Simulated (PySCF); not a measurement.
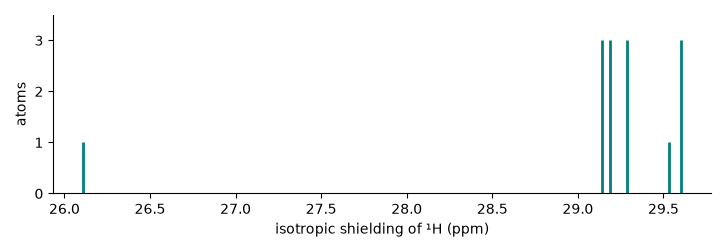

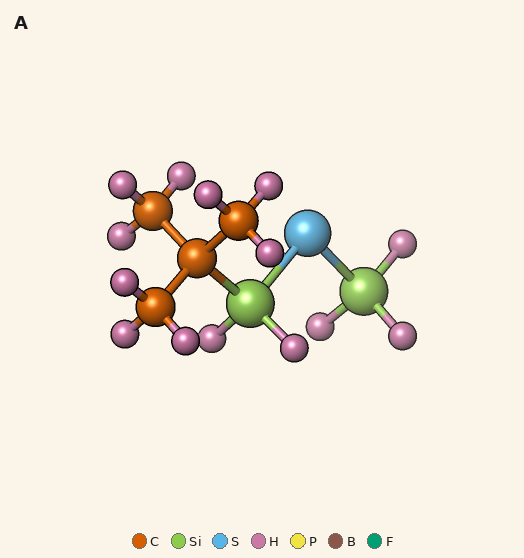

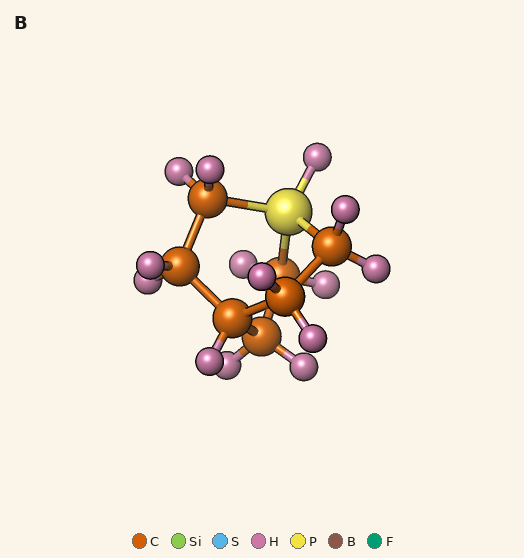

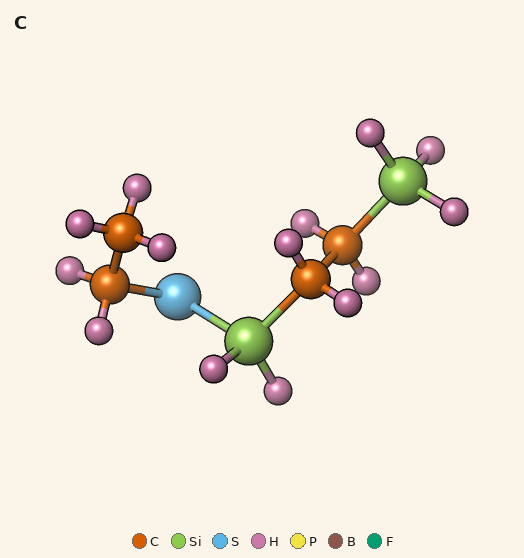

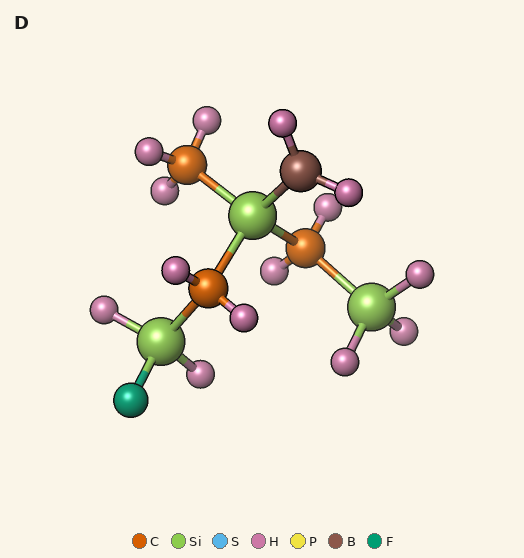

The sticks are computed shieldings of one of the molecules, for one fixed geometry (GFN2-xTB) with near-equal lines merged to their mean. Low shielding means a high chemical shift. Method: GIAO PBE0/pcSseg-1 NMR shielding, non-relativistic, gas phase (PySCF 2.14.0).

### Match the spectrum to a structure.

B, `C1C[PH+]2CCC1CC2`. Its 14 H atoms give lines at 26.11, 29.14 (3 atoms), 29.19 (3 atoms), 29.28 (3 atoms), 29.53, 29.60 (3 atoms) ppm.

The geometry is semi-empirical. Around B, P, Si such bond lengths and angles can be off by a tenth of an ångström or more and by several degrees, and values that hang on the shape move with them.

Timing: 4 timed runs behind this (PBE0/pcSseg-1 NMR shielding; inputs of 21 to 22 atoms) needed 66 to 87 s of wall time each, on one thread of Arm Neoverse N1. The hosts were shared with other jobs.
